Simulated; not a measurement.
# C6H12CuNO (Cu(NCMe)(OtBu)) (charge −1, doublet): what the fields show

```yaml
atoms:
  - { symbol: Cu, position_ang: [0.9959, 1.1587, 0.6728] }
  - { symbol: N, position_ang: [1.3020, 1.5276, 2.4089] }
  - { symbol: C, position_ang: [1.2107, 1.4259, 3.6318] }
  - { symbol: C, position_ang: [0.3780, 0.4454, 4.4445] }
  - { symbol: H, position_ang: [-0.3391, 0.9878, 5.1005] }
  - { symbol: H, position_ang: [1.0248, -0.1531, 5.1242] }
  - { symbol: H, position_ang: [-0.1975, -0.2555, 3.7815] }
  - { symbol: O, position_ang: [0.7909, 0.9112, -1.1454] }
  - { symbol: C, position_ang: [-0.0564, -0.0703, -1.6325] }
  - { symbol: C, position_ang: [-1.5172, 0.1752, -1.1726] }
  - { symbol: C, position_ang: [0.0029, -0.0190, -3.1797] }
  - { symbol: C, position_ang: [0.3863, -1.4777, -1.1540] }
  - { symbol: H, position_ang: [-2.2442, -0.5644, -1.5805] }
  - { symbol: H, position_ang: [-1.5497, 0.1391, -0.0620] }
  - { symbol: H, position_ang: [-1.8314, 1.1942, -1.4814] }
  - { symbol: H, position_ang: [-0.3019, 0.9913, -3.5239] }
  - { symbol: H, position_ang: [-0.6495, -0.7764, -3.6678] }
  - { symbol: H, position_ang: [1.0499, -0.1817, -3.5104] }
  - { symbol: H, position_ang: [0.3436, -1.5041, -0.0434] }
  - { symbol: H, position_ang: [1.4423, -1.6493, -1.4501] }
  - { symbol: H, position_ang: [-0.2403, -2.3049, -1.5604] }
```

Geometry: PBE-D4/def2-SVP; the highest occupied orbital lies above zero, a sign that basis and functional describe the outermost electron poorly.

These are results of UKS PBE0-D4/def2-TZVP, not measurements.

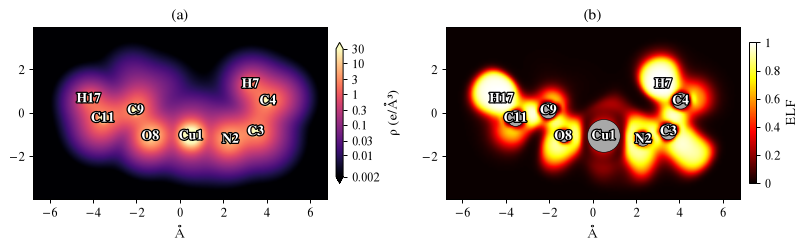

Figure 1. (a) total electron density; (b) electron localisation function on the plane of atoms Cu1, O8 and C9. Grey discs cover the atomic cores in the ELF map.

Q: Read the bonding off the picture.

A: Atoms in the plane: Cu, N, C, H and O.
C–N (1.23 Å): the density is about 3.1 e/Å³ at the midpoint; the ELF peaks at about 0.90 between the atoms (a multiple bond).
C–O (1.39 Å): ρ is about 2.2 e/Å³ halfway, with its minimum of 2 e/Å³ about 0.5 Å from C; the ELF peaks at about 0.85 between the atoms: a shared but strongly polarised pair.
C–C (1.52 Å): ρ is about 1.6 e/Å³ halfway; the ELF peaks at about 0.95 between the atoms: localised, covalent bonding.
Cu–N (1.80 Å): the density is about 0.88 e/Å³ at the midpoint; the ELF peaks at about 0.85 in the valence shell of N, 0.6 Å from its nucleus, and is about 0.20 at the midpoint.
Cu–O (1.85 Å): the density is about 0.77 e/Å³ at the midpoint; the ELF peaks at about 0.85 in the valence shell of O, 0.6 Å from its nucleus, and is about 0.20 at the midpoint.
The ELF also peaks beside C3, away from the bonds: non-bonding electrons, paired or unpaired.

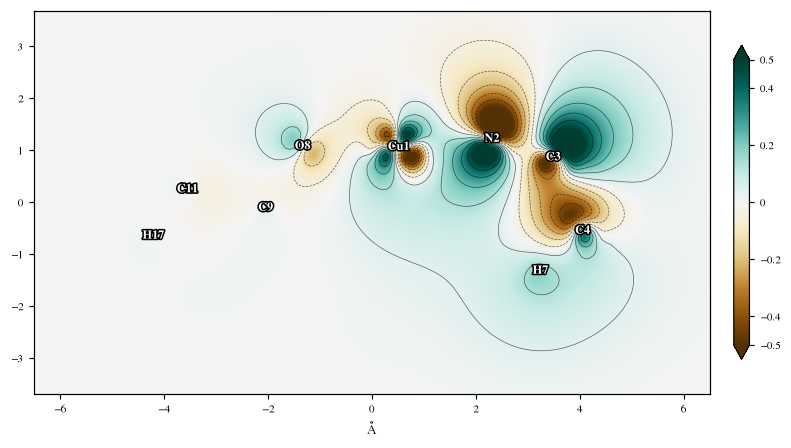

Figure 2. The HOMO (α) on the plane of atoms O8, C9 and C11 (values in Å⁻³ᐟ²; the overall sign is arbitrary).

Q: Describe this orbital and give its energy.

A: It lies mainly on C3 (about 35 %), N2 (about 30 %), Cu1 (about 10 %) and C4 (about 10 %). Its energy is 0.34 eV.

Timing: the PBE0-D4/def2-TZVP single point behind this (21 atoms in its input) needed 40 s on 4 threads of Arm Neoverse V1. The command was `dft run in.yaml --threads 4 --pin off --events-out ev --progress --plain --max-ram 6963MiB`. The host was shared, and the program was a development build.
